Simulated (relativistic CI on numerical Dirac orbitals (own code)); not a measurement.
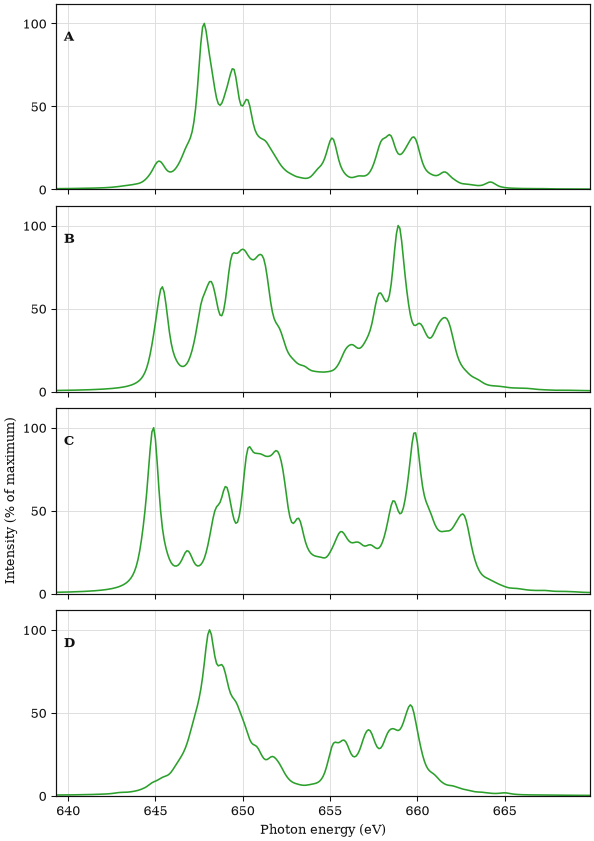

L₂,₃ X-ray absorption of Mn⁴⁺, [Ar] 3d³, in 4 environments. Multiplet model: relativistic Dirac–Coulomb–Breit theory, one configuration a step, Slater integrals scaled by 0.8, 300 K, Voigt broadening (Lorentzian 0.6 eV, Gaussian 0.3 eV full widths), computed with a radial Dirac CI code.

(1) a field of Oh symmetry with 10Dq = 49,000 cm⁻¹
(2) a field of Oh symmetry with 10Dq = 36,450 cm⁻¹
(3) no crystal field (free ion)
(4) a field of Oh symmetry with 10Dq = 5,000 cm⁻¹

Which panel belongs to which field?

A is (3), maxima at 645.2 eV (17), 647.8 eV (100), 649.4 eV (73), 650.2 eV (54), 655.1 eV (31), 658.4 eV (33), 659.8 eV (32) and 661.6 eV (10); B is (2), maxima at 645.4 eV (63), 648.2 eV (66), 650.0 eV (86), 651.0 eV (83), 656.2 eV (28), 657.9 eV (59), 658.9 eV (100), 660.1 eV (41) and 661.6 eV (45); C is (1), maxima at 644.9 eV (100), 646.8 eV (26), 649.0 eV (65), 650.4 eV (89), 651.9 eV (86), 653.2 eV (45), 655.6 eV (37), 657.3 eV (29), 658.6 eV (56), 659.9 eV (97) and 662.6 eV (48); D is (4), maxima at 648.1 eV (100), 648.8 eV (79), 651.7 eV (24), 655.8 eV (34), 657.2 eV (40), 658.6 eV (40) and 659.6 eV (55) (heights in % of each maximum). The ground-state spin is S = 1.50 in all.

Caveat: free-ion energies, so absolute edge positions are off by a few eV from solids.
